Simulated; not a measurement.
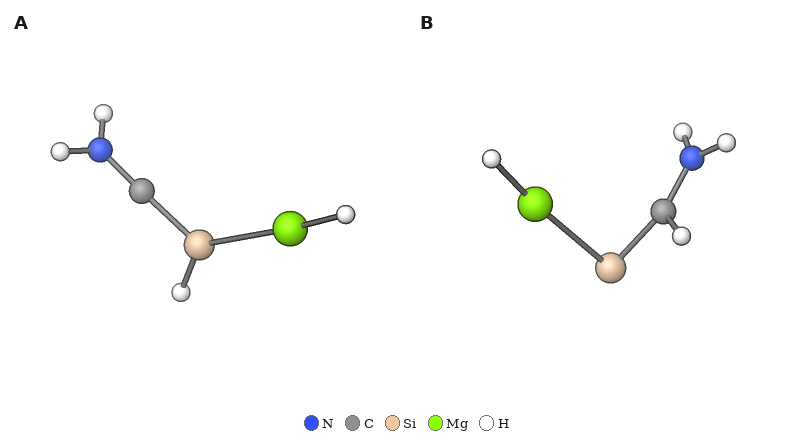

2 stationary structures of one formula. Charge +1, singlet. Geometries: PBE0-D4/def2-TZVP. Electronic energies: PBE-D4/def2-TZVPP, without zero-point energy. No frequency run is at hand to confirm each as a minimum. Each is one conformer, not always the lowest.

**Which is lowest in energy, and by how much?**

B is lowest (C1); A lies 15.5 kJ/mol above it (Cs).

Cost: of two timed runs behind this (PBE-D4/def2-TZVPP; inputs of 8 atoms), the shorter took 2.4 s of wall time and the longer 2.8 s, on 2 threads of Intel Xeon Platinum 8259CL. The hosts were shared, and the program was a development build.
